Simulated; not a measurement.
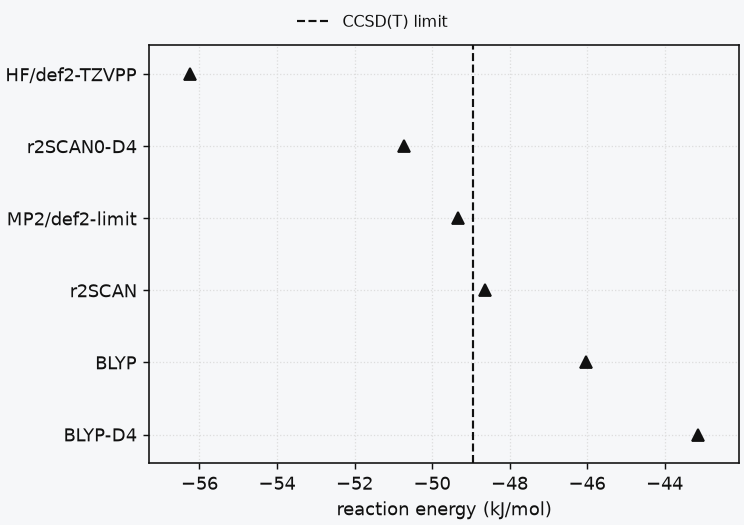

Electronic reaction energy of InHCl₂ ([Cl][InH][Cl]) + SiICl₂F (F[Si](Cl)(Cl)I) → InHICl ([Cl][InH][I]) + SiCl₃F (F[Si](Cl)(Cl)Cl) (SMILES in brackets) at several levels (functionals in def2-TZVPP unless a basis is named), isolated molecules at PBE0-D4 triple-zeta geometries, minima by their frequencies, no zero-point or thermal terms. The line is frozen-core CCSD(T) at the basis limit (MP2 extrapolated from triple and quadruple zeta, plus CCSD(T) less MP2 in a smaller set). No dispersion term is added to r2SCAN and BLYP. Core potentials past Kr.

Question: What range do the values span, the line included?

Answer: From −56.2 kJ/mol (HF/def2-TZVPP) to −43.1 kJ/mol (BLYP-D4).

Question: Give the values.

Answer:
```
         level  kJ/mol  less CCSD(T) limit
 HF/def2-TZVPP   −56.2                −7.3
    r2SCAN0-D4   −50.7                −1.8
MP2/def2-limit   −49.3                −0.4
        r2SCAN   −48.6                 0.3
          BLYP   −46.0                 2.9
       BLYP-D4   −43.1                 5.8
 CCSD(T) limit   −48.9                 0.0
```

Note: outer-core shells are correlated without core-valence functions, which makes the correlated values less sure; spin-orbit coupling is left out, and with In and I it can shift these values.
